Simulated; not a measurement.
```sh
dft run in.yaml --threads 2 --pin off --events-out ev --progress --plain --max-ram 4352MiB
```

```yaml
crystal:
  periodic: [false, false, false]
  atoms:
    - {symbol: C, position_ang: [-0.949457, 0.102628, -0.957116]}
    - {symbol: Te, position_ang: [0.987235, -0.021779, -0.759532]}
    - {symbol: O, position_ang: [1.774917, -0.483847, 1.234263]}
    - {symbol: H, position_ang: [-1.410633, -0.874153, -0.715055]}
    - {symbol: H, position_ang: [1.540609, -1.649436, -0.898122]}
    - {symbol: H, position_ang: [1.454610, 0.245625, 1.776539]}
basis:
  gaussian: {orbitals: "def2-TZVPPD.json"}
total_charge: -1
hamiltonian: {xc: r2scan, dispersion: d4}
```

What structure does this define?

The species is CH₃OTe⁻. This geometry has C1 symmetry. Coordination: 1 C bent; 1 Te trigonal pyramidal; 1 O bent.

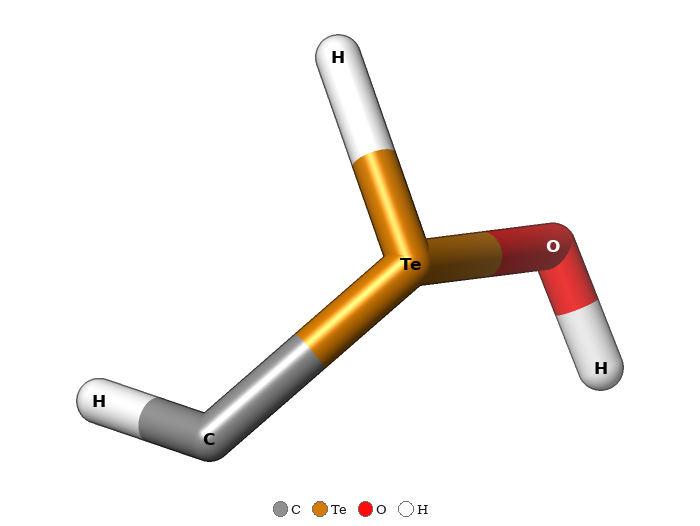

Timing: the r2SCAN-D4/def2-TZVPPD run behind this (6 atoms in its input) needed 3.4 s of wall time on 2 threads of Intel Xeon 6975P-C. The host was shared, so the time is rough. The program was a development build.
